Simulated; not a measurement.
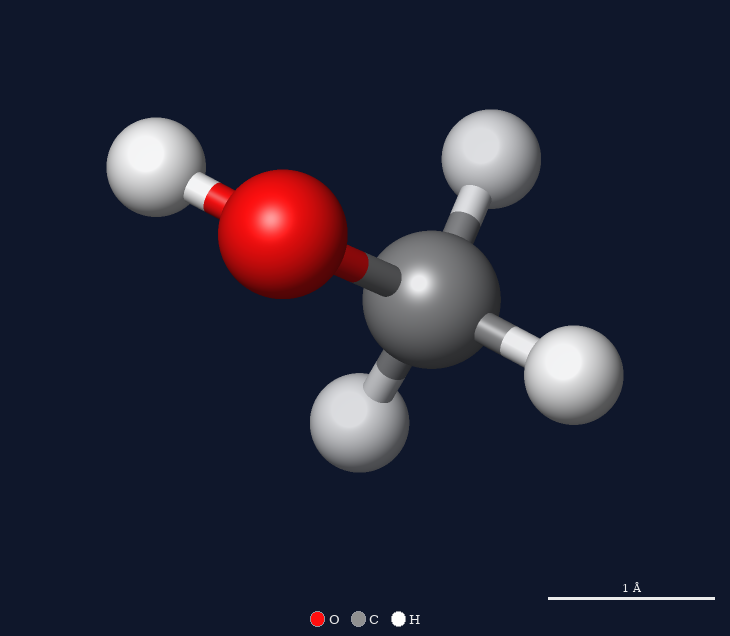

The picture shows a molecular structure as a ball-and-stick model. Every bond is drawn as one stick, whatever its order.

**What is the molecular formula?**

CH₄O, 6 atoms: 1 carbon, 4 hydrogen and 1 oxygen.

**How many bonds of each kind are drawn?**

3 C–H, 1 C–O, 1 O–H. Sticks follow a distance rule.

**How many atoms are distinct by symmetry?**

5: 1 O, 1 C, 1 H, 1 H, 2 H.

**Give the symmetry (Schoenflies symbol).**

Cs.

More results for the same structure follow; atom numbers are the same in all pictures, views and colours differ. The geometry was computed by an optimisation with PBE0-D4/def2-TZVP.

Geometry

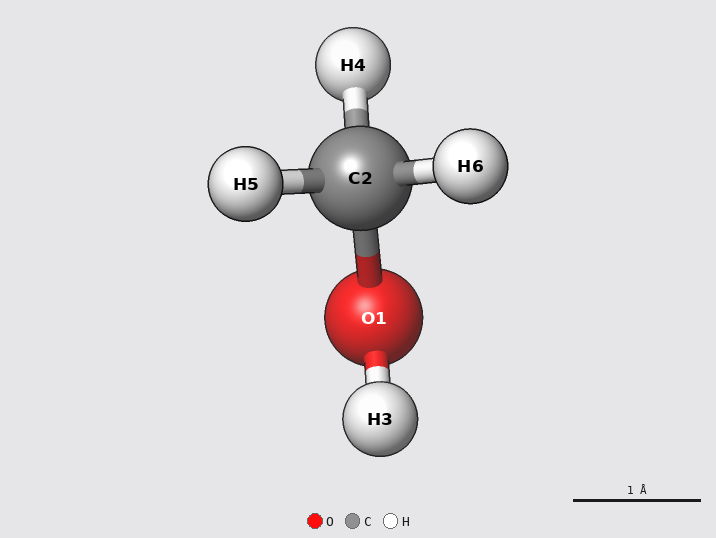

**Describe the coordination of atom 2.**

C2 has 4 neighbours (O1 at 1.41, H4 at 1.09, H5 at 1.10, H6 at 1.10 Å); the arrangement is tetrahedral.

**Describe the coordination of atom 1.**

O1 has 2 neighbours (C2 at 1.41, H3 at 0.96 Å); the arrangement is bent.

Charges

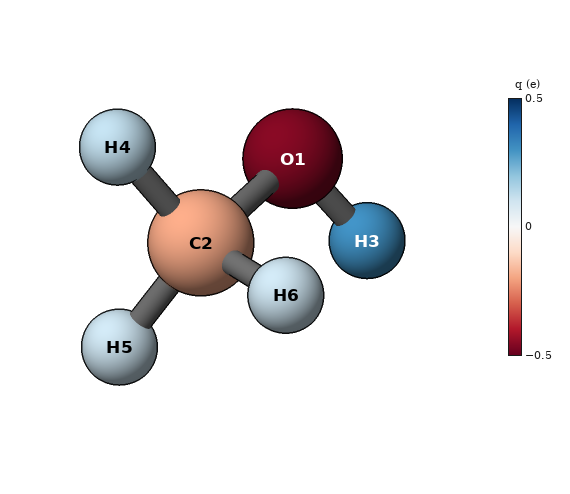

Atoms are coloured by their Mulliken charges. Method: RKS PBE0-D4/def2-TZVP.

Give the Mulliken charges atom by atom.

```json
{"atom": "O1", "value (e)": "−0.46"}
{"atom": "C2", "value (e)": "−0.19"}
{"atom": "H3", "value (e)": "0.31"}
{"atom": "H4", "value (e)": "0.13"}
{"atom": "H5", "value (e)": "0.11"}
{"atom": "H6", "value (e)": "0.11"}
```

Dipole moment

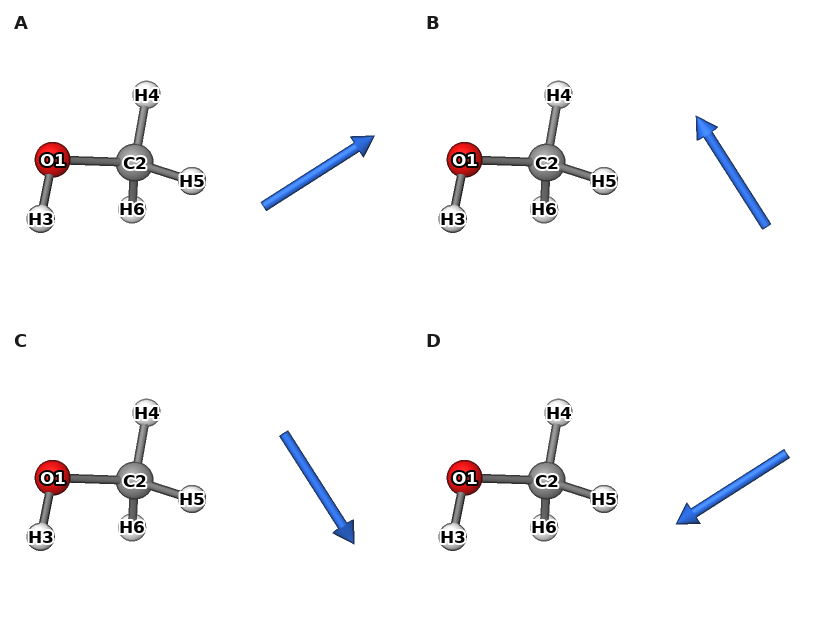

The same molecule four times, each with an arrow. Level of theory: RKS PBE0-D4/def2-TZVP.

**Which arrow points along the dipole moment, from the negative to the positive end?**

C. The dipole moment is 1.67 D; it points from the side of O1, H4 to the side of H5, H6 (the outermost atoms at the two ends).

Vibrations

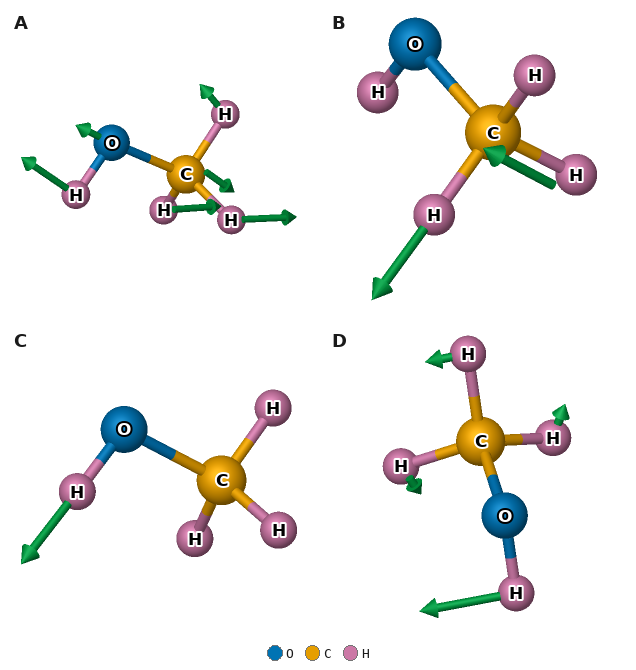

4 normal modes of one molecule or complex, as arrows. Harmonic vibrations computed with RKS PBE0-D4/def2-TZVP at a stationary point of the same level.

**Match the panels to the wavenumbers 307 cm⁻¹, 1108 cm⁻¹, 3057 cm⁻¹, 3879 cm⁻¹.**

A: 1108 cm⁻¹
B: 3057 cm⁻¹, out-of-phase stretching of 2 C–H bonds
C: 3879 cm⁻¹, O–H stretching
D: 307 cm⁻¹, a torsion or out-of-plane motion in which bond lengths and bond angles hardly change

Mulliken values depend strongly on the basis set and can even reverse the polarity of a bond.

Wall time of the runs with 6 atoms in the input: PBE0-D4/def2-TZVP relaxation, 2.4 s; PBE0-D4/def2-TZVP vibrational analysis, 10 s. They ran on 4 threads of Arm Neoverse V1. Launch command: `dft run in.yaml --threads 4 --pin off --events-out ev --progress --plain --max-ram 9574MiB`. Each time covers all that its run computed. The hosts were shared with other jobs. The program was a development build.
